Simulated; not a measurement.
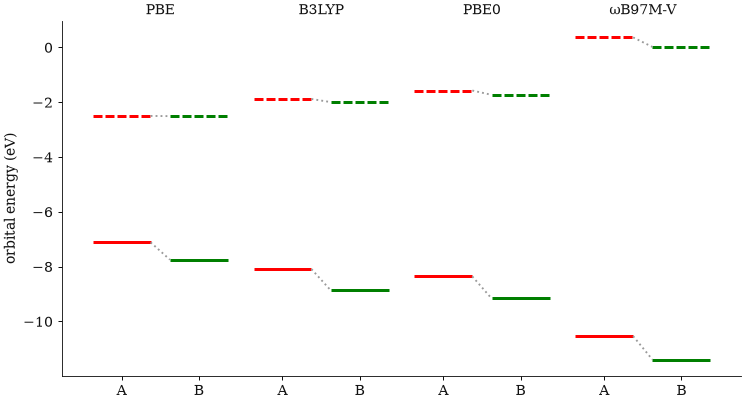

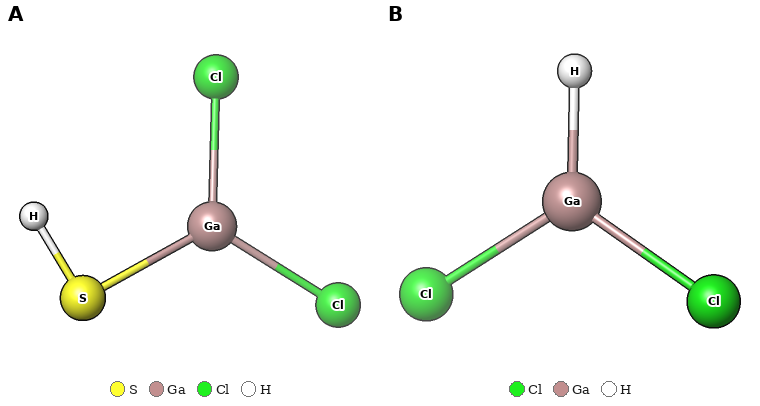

One change: A, GaHSCl₂ (SMILES [SH][Ga]([Cl])[Cl]), becomes B, GaHCl₂ (SMILES [Cl][GaH][Cl]). SH on Ga is replaced by H. HOMO (solid) and LUMO (dashed) computed in def2-TZVPP at PBE0-D4/def2-TZVP geometries, both minima by their frequencies, gas phase. Empty levels above zero depend strongly on the basis.

Q: What does the change do to HOMO and LUMO?

A: PBE: the HOMO falls by 0.63 eV, the LUMO hardly moves, and the separation goes from 4.61 to 5.24 eV. B3LYP: the HOMO falls by 0.78 eV, the LUMO falls by 0.11 eV, and the separation goes from 6.21 to 6.87 eV. PBE0: the HOMO falls by 0.80 eV, the LUMO falls by 0.16 eV, and the separation goes from 6.78 to 7.43 eV. ωB97M-V: the HOMO falls by 0.86 eV, the LUMO falls by 0.35 eV, and the separation goes from 10.90 to 11.41 eV.

Q: Do the functionals agree on the effect?

A: They agree on the direction for both levels; the HOMO shift lies between −0.86 and −0.63 eV and the LUMO shift between −0.35 and −0.01 eV, while the separations themselves differ by up to 6.3 eV between functionals.
